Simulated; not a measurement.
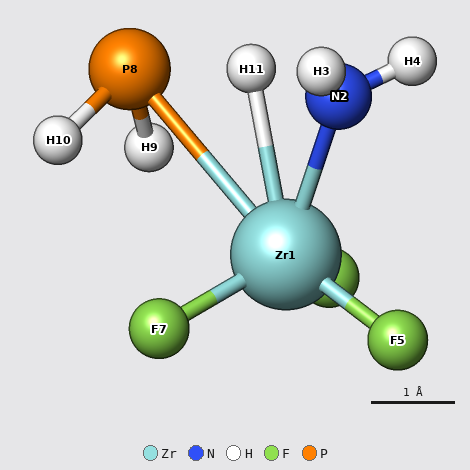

Fig. 1: The input geometry (ball-and-stick view, seen at a tilt; atoms are numbered from 1 in the order of the input). Sticks mark near contacts. Bond lengths as drawn: F–Zr 1.91 Å, H–N 1.02 Å, H–P 1.43 Å, H–Zr 2.28 Å, N–Zr 2.17 Å and P–Zr 3.08 Å.

Molecular dynamics, with input and output: ZrPNH5F3 (part 1 of 4)

- system: ZrPNH5F3
- method: RKS B3LYP/def2-SVP

It belongs to a series of runs on one base structure; here: dynamics from the highest image of the converged band. Figures and captions count atoms from 1; the log counts them from 0 in places.

Output:
```
Engine: dft, x86_64-unknown-linux-gnu
Functional definition: B3LYP
  parameter a0 = 0.2
  parameter ax = 0.72
  parameter ac = 0.81
  exchange = (1 - a0 - ax)*slater_x + ax*b88_x + a0*exact_x
  correlation = (1 - ac)*vwn_rpa_c + ac*lyp_c
1381 factors; integrals over basis functions are off by at most 2.8e-4 eV
mean field evaluation 1: about -20276.9768 eV, gradient 8.0e1 eV
mean field evaluation 2: about -20224.3321 eV, gradient 1.9e2 eV
mean field evaluation 4: about -20288.2233 eV, gradient 1.3e1 eV
mean field evaluation 8: about -20288.5690 eV, gradient 3.0e-1 eV
mean field evaluation 16: about -20288.5693 eV, gradient 9.8e-5 eV
mean field -20288.56929277 eV, -745.5911694230 hartree, gradient 5.5e-5 eV, S^2 0.000000; 0 other end points of the search recorded, 0 dependent functions left out
the calculation of the forces begins
reference -20288.56964317 eV, -745.5911823002 hartree; 33, 33 occupied and 97, 97 virtual orbitals, 1381 factors
md step     0: t =     0.00 fs  T =   100.0 K  F+E_penalty+E_count = -20288.56929277 eV  E_kin = 0.116334 eV  conserved = -20288.45295877 eV  (30 SCF iters)
these checks for a lower state are left out or cut short: starts, cluster_reference, orbital_swaps, neighbouring_geometries, increment
1381 factors; integrals over basis functions are off by at most 2.9e-4 eV
mean field -20288.56855955 eV, -745.5911424776 hartree, gradient 2.4e-5 eV, S^2 0.000000; 0 other end points of the search recorded, 0 dependent functions left out
the calculation of the forces begins
reference -20288.56891004 eV, -745.5911553581 hartree; 33, 33 occupied and 97, 97 virtual orbitals, 1381 factors
md step     1: t =     0.50 fs  T =    99.4 K  F+E_penalty+E_count = -20288.56855955 eV  E_kin = 0.115614 eV  conserved = -20288.45294556 eV  (26 SCF iters)
[... from here on the SCF iterations and repeated set-up lines of each step are left out, up to the last step ...]
md step     2: t =     1.00 fs  T =    97.5 K  F+E_penalty+E_count = -20288.56633948 eV  E_kin = 0.113434 eV  conserved = -20288.45290518 eV  (26 SCF iters)
md step     3: t =     1.50 fs  T =    94.9 K  F+E_penalty+E_count = -20288.56327668 eV  E_kin = 0.110425 eV  conserved = -20288.45285138 eV  (26 SCF iters)
md step     4: t =     2.00 fs  T =    92.3 K  F+E_penalty+E_count = -20288.56022629 eV  E_kin = 0.107426 eV  conserved = -20288.45280062 eV  (26 SCF iters)
md step     5: t =     2.50 fs  T =    90.5 K  F+E_penalty+E_count = -20288.55799552 eV  E_kin = 0.105229 eV  conserved = -20288.45276651 eV  (26 SCF iters)
md step     6: t =     3.00 fs  T =    89.7 K  F+E_penalty+E_count = -20288.55712897 eV  E_kin = 0.104373 eV  conserved = -20288.45275572 eV  (27 SCF iters)
md step     7: t =     3.50 fs  T =    90.3 K  F+E_penalty+E_count = -20288.55780438 eV  E_kin = 0.105038 eV  conserved = -20288.45276606 eV  (27 SCF iters)
md step     8: t =     4.00 fs  T =    92.0 K  F+E_penalty+E_count = -20288.55986833 eV  E_kin = 0.107081 eV  conserved = -20288.45278757 eV  (27 SCF iters)
md step     9: t =     4.50 fs  T =    94.7 K  F+E_penalty+E_count = -20288.56299780 eV  E_kin = 0.110192 eV  conserved = -20288.45280555 eV  (34 SCF iters)
md step    10: t =     5.00 fs  T =    98.1 K  F+E_penalty+E_count = -20288.56693355 eV  E_kin = 0.114127 eV  conserved = -20288.45280625 eV  (34 SCF iters)
md step    11: t =     5.50 fs  T =   102.2 K  F+E_penalty+E_count = -20288.57169594 eV  E_kin = 0.118912 eV  conserved = -20288.45278360 eV  (34 SCF iters)
md step    12: t =     6.00 fs  T =   107.4 K  F+E_penalty+E_count = -20288.57768226 eV  E_kin = 0.124938 eV  conserved = -20288.45274388 eV  (34 SCF iters)
md step    13: t =     6.50 fs  T =   114.2 K  F+E_penalty+E_count = -20288.58557334 eV  E_kin = 0.132867 eV  conserved = -20288.45270651 eV  (34 SCF iters)
md step    14: t =     7.00 fs  T =   123.2 K  F+E_penalty+E_count = -20288.59604213 eV  E_kin = 0.143343 eV  conserved = -20288.45269936 eV  (34 SCF iters)
md step    15: t =     7.50 fs  T =   134.6 K  F+E_penalty+E_count = -20288.60934023 eV  E_kin = 0.156590 eV  conserved = -20288.45275025 eV  (34 SCF iters)
md step    16: t =     8.00 fs  T =   147.9 K  F+E_penalty+E_count = -20288.62489424 eV  E_kin = 0.172016 eV  conserved = -20288.45287842 eV  (34 SCF iters)
md step    17: t =     8.50 fs  T =   161.6 K  F+E_penalty+E_count = -20288.64104538 eV  E_kin = 0.187956 eV  conserved = -20288.45308911 eV  (34 SCF iters)
md step    18: t =     9.00 fs  T =   173.3 K  F+E_penalty+E_count = -20288.65502993 eV  E_kin = 0.201665 eV  conserved = -20288.45336540 eV  (34 SCF iters)
md step    19: t =     9.50 fs  T =   180.2 K  F+E_penalty+E_count = -20288.66330738 eV  E_kin = 0.209650 eV  conserved = -20288.45365691 eV  (30 SCF iters)
md step    20: t =    10.00 fs  T =   179.3 K  F+E_penalty+E_count = -20288.66239863 eV  E_kin = 0.208535 eV  conserved = -20288.45386381 eV  (33 SCF iters)
md step    21: t =    10.50 fs  T =   169.0 K  F+E_penalty+E_count = -20288.65041485 eV  E_kin = 0.196573 eV  conserved = -20288.45384215 eV  (33 SCF iters)
md step    22: t =    11.00 fs  T =   151.0 K  F+E_penalty+E_count = -20288.62911793 eV  E_kin = 0.175648 eV  conserved = -20288.45346960 eV  (34 SCF iters)
md step    23: t =    11.50 fs  T =   131.2 K  F+E_penalty+E_count = -20288.60546692 eV  E_kin = 0.152683 eV  conserved = -20288.45278389 eV  (34 SCF iters)
md step    24: t =    12.00 fs  T =   119.1 K  F+E_penalty+E_count = -20288.59068958 eV  E_kin = 0.138604 eV  conserved = -20288.45208607 eV  (34 SCF iters)
md step    25: t =    12.50 fs  T =   123.6 K  F+E_penalty+E_count = -20288.59562214 eV  E_kin = 0.143806 eV  conserved = -20288.45181585 eV  (27 SCF iters)
md step    26: t =    13.00 fs  T =   148.0 K  F+E_penalty+E_count = -20288.62431566 eV  E_kin = 0.172117 eV  conserved = -20288.45219892 eV  (26 SCF iters)
md step    27: t =    13.50 fs  T =   187.3 K  F+E_penalty+E_count = -20288.67086970 eV  E_kin = 0.217846 eV  conserved = -20288.45302323 eV  (34 SCF iters)
md step    28: t =    14.00 fs  T =   231.0 K  F+E_penalty+E_count = -20288.72253156 eV  E_kin = 0.268706 eV  conserved = -20288.45382523 eV  (34 SCF iters)
md step    29: t =    14.50 fs  T =   268.4 K  F+E_penalty+E_count = -20288.76649451 eV  E_kin = 0.312235 eV  conserved = -20288.45425927 eV  (34 SCF iters)
md step    30: t =    15.00 fs  T =   293.1 K  F+E_penalty+E_count = -20288.79520891 eV  E_kin = 0.340946 eV  conserved = -20288.45426291 eV  (34 SCF iters)
md step    31: t =    15.50 fs  T =   304.0 K  F+E_penalty+E_count = -20288.80764143 eV  E_kin = 0.353670 eV  conserved = -20288.45397096 eV  (34 SCF iters)
md step    32: t =    16.00 fs  T =   304.2 K  F+E_penalty+E_count = -20288.80749880 eV  E_kin = 0.353936 eV  conserved = -20288.45356256 eV  (34 SCF iters)
md step    33: t =    16.50 fs  T =   298.6 K  F+E_penalty+E_count = -20288.80059009 eV  E_kin = 0.347418 eV  conserved = -20288.45317174 eV  (34 SCF iters)
md step    34: t =    17.00 fs  T =   292.2 K  F+E_penalty+E_count = -20288.79273727 eV  E_kin = 0.339871 eV  conserved = -20288.45286594 eV  (34 SCF iters)
md step    35: t =    17.50 fs  T =   288.8 K  F+E_penalty+E_count = -20288.78864134 eV  E_kin = 0.335980 eV  conserved = -20288.45266128 eV  (34 SCF iters)
md step    36: t =    18.00 fs  T =   291.4 K  F+E_penalty+E_count = -20288.79154573 eV  E_kin = 0.339001 eV  conserved = -20288.45254443 eV  (34 SCF iters)
md step    37: t =    18.50 fs  T =   301.6 K  F+E_penalty+E_count = -20288.80336903 eV  E_kin = 0.350873 eV  conserved = -20288.45249588 eV  (34 SCF iters)
md step    38: t =    19.00 fs  T =   320.2 K  F+E_penalty+E_count = -20288.82496126 eV  E_kin = 0.372453 eV  conserved = -20288.45250843 eV  (30 SCF iters)
md step    39: t =    19.50 fs  T =   346.9 K  F+E_penalty+E_count = -20288.85620251 eV  E_kin = 0.403605 eV  conserved = -20288.45259790 eV  (34 SCF iters)
md step    40: t =    20.00 fs  T =   380.8 K  F+E_penalty+E_count = -20288.89577692 eV  E_kin = 0.442972 eV  conserved = -20288.45280447 eV  (34 SCF iters)
md step    41: t =    20.50 fs  T =   419.0 K  F+E_penalty+E_count = -20288.94061544 eV  E_kin = 0.487436 eV  conserved = -20288.45317904 eV  (34 SCF iters)
md step    42: t =    21.00 fs  T =   456.9 K  F+E_penalty+E_count = -20288.98523786 eV  E_kin = 0.531491 eV  conserved = -20288.45374640 eV  (34 SCF iters)
md step    43: t =    21.50 fs  T =   487.5 K  F+E_penalty+E_count = -20289.02157218 eV  E_kin = 0.567134 eV  conserved = -20288.45443855 eV  (34 SCF iters)
md step    44: t =    22.00 fs  T =   503.1 K  F+E_penalty+E_count = -20289.04023618 eV  E_kin = 0.585219 eV  conserved = -20288.45501697 eV  (33 SCF iters)
md step    45: t =    22.50 fs  T =   497.9 K  F+E_penalty+E_count = -20289.03431478 eV  E_kin = 0.579245 eV  conserved = -20288.45506954 eV  (33 SCF iters)
md step    46: t =    23.00 fs  T =   473.7 K  F+E_penalty+E_count = -20289.00535839 eV  E_kin = 0.551114 eV  conserved = -20288.45424430 eV  (33 SCF iters)
md step    47: t =    23.50 fs  T =   442.8 K  F+E_penalty+E_count = -20288.96786490 eV  E_kin = 0.515127 eV  conserved = -20288.45273829 eV  (34 SCF iters)
md step    48: t =    24.00 fs  T =   424.6 K  F+E_penalty+E_count = -20288.94542870 eV  E_kin = 0.493903 eV  conserved = -20288.45152562 eV  (34 SCF iters)
md step    49: t =    24.50 fs  T =   433.8 K  F+E_penalty+E_count = -20288.95623994 eV  E_kin = 0.504612 eV  conserved = -20288.45162760 eV  (34 SCF iters)
md step    50: t =    25.00 fs  T =   469.1 K  F+E_penalty+E_count = -20288.99870042 eV  E_kin = 0.545716 eV  conserved = -20288.45298403 eV  (34 SCF iters)
md step    51: t =    25.50 fs  T =   513.9 K  F+E_penalty+E_count = -20289.05238244 eV  E_kin = 0.597871 eV  conserved = -20288.45451124 eV  (34 SCF iters)
md step    52: t =    26.00 fs  T =   548.6 K  F+E_penalty+E_count = -20289.09348215 eV  E_kin = 0.638212 eV  conserved = -20288.45527061 eV  (34 SCF iters)
md step    53: t =    26.50 fs  T =   562.0 K  F+E_penalty+E_count = -20289.10889131 eV  E_kin = 0.653755 eV  conserved = -20288.45513632 eV  (33 SCF iters)
md step    54: t =    27.00 fs  T =   554.0 K  F+E_penalty+E_count = -20289.09895030 eV  E_kin = 0.644445 eV  conserved = -20288.45450520 eV  (33 SCF iters)
md step    55: t =    27.50 fs  T =   531.5 K  F+E_penalty+E_count = -20289.07216382 eV  E_kin = 0.618372 eV  conserved = -20288.45379139 eV  (33 SCF iters)
md step    56: t =    28.00 fs  T =   503.6 K  F+E_penalty+E_count = -20289.03903440 eV  E_kin = 0.585827 eV  conserved = -20288.45320694 eV  (30 SCF iters)
md step    57: t =    28.50 fs  T =   477.8 K  F+E_penalty+E_count = -20289.00857968 eV  E_kin = 0.555787 eV  conserved = -20288.45279277 eV  (35 SCF iters)
md step    58: t =    29.00 fs  T =   459.8 K  F+E_penalty+E_count = -20288.98739730 eV  E_kin = 0.534874 eV  conserved = -20288.45252294 eV  (34 SCF iters)
md step    59: t =    29.50 fs  T =   453.4 K  F+E_penalty+E_count = -20288.97983590 eV  E_kin = 0.527452 eV  conserved = -20288.45238413 eV  (34 SCF iters)
md step    60: t =    30.00 fs  T =   460.5 K  F+E_penalty+E_count = -20288.98808746 eV  E_kin = 0.535682 eV  conserved = -20288.45240581 eV  (34 SCF iters)
md step    61: t =    30.50 fs  T =   480.6 K  F+E_penalty+E_count = -20289.01171589 eV  E_kin = 0.559063 eV  conserved = -20288.45265281 eV  (34 SCF iters)
md step    62: t =    31.00 fs  T =   510.2 K  F+E_penalty+E_count = -20289.04673225 eV  E_kin = 0.593543 eV  conserved = -20288.45318899 eV  (34 SCF iters)
md step    63: t =    31.50 fs  T =   542.2 K  F+E_penalty+E_count = -20289.08478952 eV  E_kin = 0.630778 eV  conserved = -20288.45401192 eV  (34 SCF iters)
md step    64: t =    32.00 fs  T =   566.1 K  F+E_penalty+E_count = -20289.11351486 eV  E_kin = 0.658557 eV  conserved = -20288.45495765 eV  (34 SCF iters)
md step    65: t =    32.50 fs  T =   570.5 K  F+E_penalty+E_count = -20289.11935544 eV  E_kin = 0.663732 eV  conserved = -20288.45562322 eV  (34 SCF iters)
md step    66: t =    33.00 fs  T =   548.8 K  F+E_penalty+E_count = -20289.09385500 eV  E_kin = 0.638402 eV  conserved = -20288.45545306 eV  (34 SCF iters)
md step    67: t =    33.50 fs  T =   505.0 K  F+E_penalty+E_count = -20289.04162865 eV  E_kin = 0.587457 eV  conserved = -20288.45417210 eV  (34 SCF iters)
md step    68: t =    34.00 fs  T =   456.5 K  F+E_penalty+E_count = -20288.98347371 eV  E_kin = 0.531098 eV  conserved = -20288.45237525 eV  (34 SCF iters)
md step    69: t =    34.50 fs  T =   425.9 K  F+E_penalty+E_count = -20288.94680326 eV  E_kin = 0.495411 eV  conserved = -20288.45139253 eV  (34 SCF iters)
md step    70: t =    35.00 fs  T =   425.0 K  F+E_penalty+E_count = -20288.94638720 eV  E_kin = 0.494379 eV  conserved = -20288.45200841 eV  (34 SCF iters)
md step    71: t =    35.50 fs  T =   446.7 K  F+E_penalty+E_count = -20288.97327012 eV  E_kin = 0.519708 eV  conserved = -20288.45356261 eV  (35 SCF iters)
md step    72: t =    36.00 fs  T =   472.0 K  F+E_penalty+E_count = -20289.00389641 eV  E_kin = 0.549102 eV  conserved = -20288.45479407 eV  (35 SCF iters)
md step    73: t =    36.50 fs  T =   484.1 K  F+E_penalty+E_count = -20289.01829692 eV  E_kin = 0.563194 eV  conserved = -20288.45510257 eV  (34 SCF iters)
md step    74: t =    37.00 fs  T =   477.1 K  F+E_penalty+E_count = -20289.00977401 eV  E_kin = 0.555085 eV  conserved = -20288.45468930 eV  (30 SCF iters)
md step    75: t =    37.50 fs  T =   454.7 K  F+E_penalty+E_count = -20288.98295487 eV  E_kin = 0.528960 eV  conserved = -20288.45399472 eV  (35 SCF iters)
md step    76: t =    38.00 fs  T =   424.9 K  F+E_penalty+E_count = -20288.94757991 eV  E_kin = 0.494267 eV  conserved = -20288.45331338 eV  (35 SCF iters)
md step    77: t =    38.50 fs  T =   396.4 K  F+E_penalty+E_count = -20288.91386198 eV  E_kin = 0.461103 eV  conserved = -20288.45275849 eV  (35 SCF iters)
md step    78: t =    39.00 fs  T =   376.5 K  F+E_penalty+E_count = -20288.89039983 eV  E_kin = 0.438035 eV  conserved = -20288.45236438 eV  (35 SCF iters)
md step    79: t =    39.50 fs  T =   370.7 K  F+E_penalty+E_count = -20288.88337299 eV  E_kin = 0.431209 eV  conserved = -20288.45216445 eV  (28 SCF iters)
md step    80: t =    40.00 fs  T =   381.4 K  F+E_penalty+E_count = -20288.89586997 eV  E_kin = 0.443654 eV  conserved = -20288.45221574 eV  (27 SCF iters)
md step    81: t =    40.50 fs  T =   407.8 K  F+E_penalty+E_count = -20288.92697693 eV  E_kin = 0.474395 eV  conserved = -20288.45258185 eV  (34 SCF iters)
md step    82: t =    41.00 fs  T =   444.9 K  F+E_penalty+E_count = -20288.97089074 eV  E_kin = 0.517603 eV  conserved = -20288.45328739 eV  (34 SCF iters)
md step    83: t =    41.50 fs  T =   483.5 K  F+E_penalty+E_count = -20289.01677343 eV  E_kin = 0.562530 eV  conserved = -20288.45424379 eV  (34 SCF iters)
md step    84: t =    42.00 fs  T =   511.7 K  F+E_penalty+E_count = -20289.05046426 eV  E_kin = 0.595302 eV  conserved = -20288.45516198 eV  (34 SCF iters)
md step    85: t =    42.50 fs  T =   518.9 K  F+E_penalty+E_count = -20289.05922355 eV  E_kin = 0.603686 eV  conserved = -20288.45553727 eV  (35 SCF iters)
md step    86: t =    43.00 fs  T =   502.4 K  F+E_penalty+E_count = -20289.03934457 eV  E_kin = 0.584455 eV  conserved = -20288.45488998 eV  (35 SCF iters)
md step    87: t =    43.50 fs  T =   472.2 K  F+E_penalty+E_count = -20289.00263531 eV  E_kin = 0.549311 eV  conserved = -20288.45332427 eV  (34 SCF iters)
md step    88: t =    44.00 fs  T =   448.7 K  F+E_penalty+E_count = -20288.97380438 eV  E_kin = 0.521938 eV  conserved = -20288.45186655 eV  (34 SCF iters)
md step    89: t =    44.50 fs  T =   449.8 K  F+E_penalty+E_count = -20288.97498041 eV  E_kin = 0.523267 eV  conserved = -20288.45171378 eV  (35 SCF iters)
md step    90: t =    45.00 fs  T =   477.7 K  F+E_penalty+E_count = -20289.00866100 eV  E_kin = 0.555751 eV  conserved = -20288.45291031 eV  (34 SCF iters)
md step    91: t =    45.50 fs  T =   518.1 K  F+E_penalty+E_count = -20289.05702567 eV  E_kin = 0.602687 eV  conserved = -20288.45433912 eV  (34 SCF iters)
md step    92: t =    46.00 fs  T =   552.4 K  F+E_penalty+E_count = -20289.09771769 eV  E_kin = 0.642683 eV  conserved = -20288.45503475 eV  (30 SCF iters)
md step    93: t =    46.50 fs  T =   570.3 K  F+E_penalty+E_count = -20289.11833890 eV  E_kin = 0.663426 eV  conserved = -20288.45491318 eV  (33 SCF iters)
md step    94: t =    47.00 fs  T =   571.1 K  F+E_penalty+E_count = -20289.11877250 eV  E_kin = 0.664384 eV  conserved = -20288.45438864 eV  (33 SCF iters)
md step    95: t =    47.50 fs  T =   560.4 K  F+E_penalty+E_count = -20289.10573478 eV  E_kin = 0.651919 eV  conserved = -20288.45381628 eV  (33 SCF iters)
md step    96: t =    48.00 fs  T =   545.1 K  F+E_penalty+E_count = -20289.08746159 eV  E_kin = 0.634137 eV  conserved = -20288.45332430 eV  (34 SCF iters)
md step    97: t =    48.50 fs  T =   531.7 K  F+E_penalty+E_count = -20289.07142620 eV  E_kin = 0.618506 eV  conserved = -20288.45291999 eV  (35 SCF iters)
md step    98: t =    49.00 fs  T =   525.5 K  F+E_penalty+E_count = -20289.06391391 eV  E_kin = 0.611303 eV  conserved = -20288.45261078 eV  (35 SCF iters)
md step    99: t =    49.50 fs  T =   530.6 K  F+E_penalty+E_count = -20289.06971277 eV  E_kin = 0.617260 eV  conserved = -20288.45245264 eV  (34 SCF iters)
md step   100: t =    50.00 fs  T =   549.0 K  F+E_penalty+E_count = -20289.09118395 eV  E_kin = 0.638650 eV  conserved = -20288.45253354 eV  (35 SCF iters)
md step   101: t =    50.50 fs  T =   579.4 K  F+E_penalty+E_count = -20289.12692723 eV  E_kin = 0.673997 eV  conserved = -20288.45293007 eV  (34 SCF iters)
md step   102: t =    51.00 fs  T =   616.4 K  F+E_penalty+E_count = -20289.17072527 eV  E_kin = 0.717080 eV  conserved = -20288.45364573 eV  (34 SCF iters)
md step   103: t =    51.50 fs  T =   650.9 K  F+E_penalty+E_count = -20289.21172338 eV  E_kin = 0.757188 eV  conserved = -20288.45453541 eV  (33 SCF iters)
md step   104: t =    52.00 fs  T =   672.0 K  F+E_penalty+E_count = -20289.23695722 eV  E_kin = 0.781710 eV  conserved = -20288.45524696 eV  (33 SCF iters)
md step   105: t =    52.50 fs  T =   671.9 K  F+E_penalty+E_count = -20289.23688803 eV  E_kin = 0.781591 eV  conserved = -20288.45529702 eV  (34 SCF iters)
md step   106: t =    53.00 fs  T =   651.6 K  F+E_penalty+E_count = -20289.21244439 eV  E_kin = 0.758028 eV  conserved = -20288.45441603 eV  (34 SCF iters)
md step   107: t =    53.50 fs  T =   623.5 K  F+E_penalty+E_count = -20289.17830073 eV  E_kin = 0.725286 eV  conserved = -20288.45301443 eV  (34 SCF iters)
md step   108: t =    54.00 fs  T =   605.2 K  F+E_penalty+E_count = -20289.15614579 eV  E_kin = 0.704039 eV  conserved = -20288.45210657 eV  (34 SCF iters)
md step   109: t =    54.50 fs  T =   608.1 K  F+E_penalty+E_count = -20289.15984435 eV  E_kin = 0.707482 eV  conserved = -20288.45236185 eV  (34 SCF iters)
md step   110: t =    55.00 fs  T =   629.6 K  F+E_penalty+E_count = -20289.18586478 eV  E_kin = 0.732483 eV  conserved = -20288.45338164 eV  (31 SCF iters)
md step   111: t =    55.50 fs  T =   657.1 K  F+E_penalty+E_count = -20289.21868778 eV  E_kin = 0.764411 eV  conserved = -20288.45427726 eV  (34 SCF iters)
md step   112: t =    56.00 fs  T =   678.2 K  F+E_penalty+E_count = -20289.24357479 eV  E_kin = 0.788958 eV  conserved = -20288.45461707 eV  (34 SCF iters)
```

The B3LYP/def2-SVP dynamics run behind this (11 atoms in its input) took 7.3 min of wall time on 4 threads of Intel Xeon Platinum 8488C (Sapphire Rapids), with a peak memory of 0.36 GiB. Launch command: `dft run input.yaml --threads 4 --pin off --max-ram 5120MiB --backend cpu --events-out ev --progress --plain --runs-dir out`. The host was shared, and the program was a development build.
